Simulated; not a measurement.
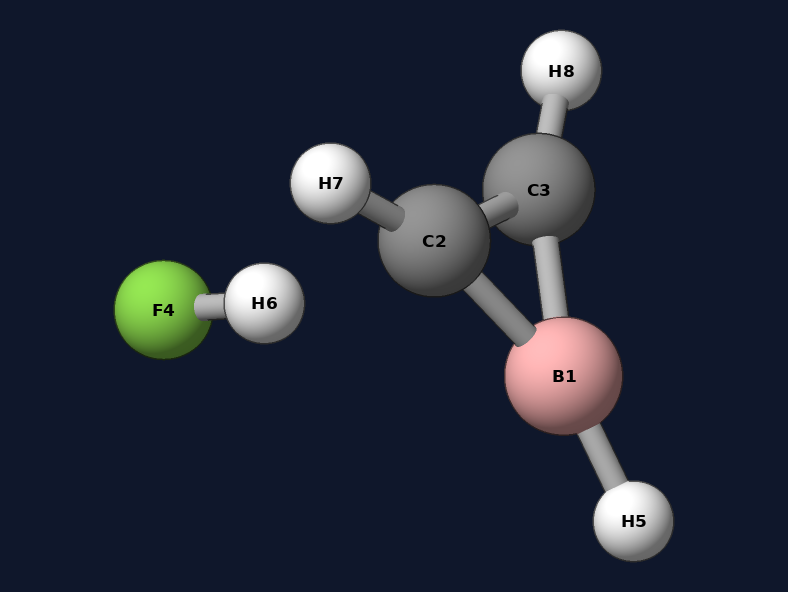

The questions are on Mulliken charges. The geometry was computed by an optimisation with PBE0-D4/def2-TZVP. No frequency run is at hand to confirm it as a minimum. Method: RKS PBE0-D4/def2-TZVP.

> Which atom carries the highest charge (most positive or least negative)?

H6 (0.40 e).

> And the lowest?

F4 (−0.40 e).

Give the Mulliken charges atom by atom.

```tsv
atom	value (e)
B1	−0.17
C2	−0.11
C3	−0.11
F4	−0.40
H5	0.06
H6	0.40
H7	0.16
H8	0.16
```

Mulliken values depend strongly on the basis set and can even reverse the polarity of a bond.

The PBE0-D4/def2-TZVP run behind this (8 atoms in its input) took 57 s of wall time on 2 threads of Arm Neoverse V1. The host was shared with other jobs. The program was a development build.
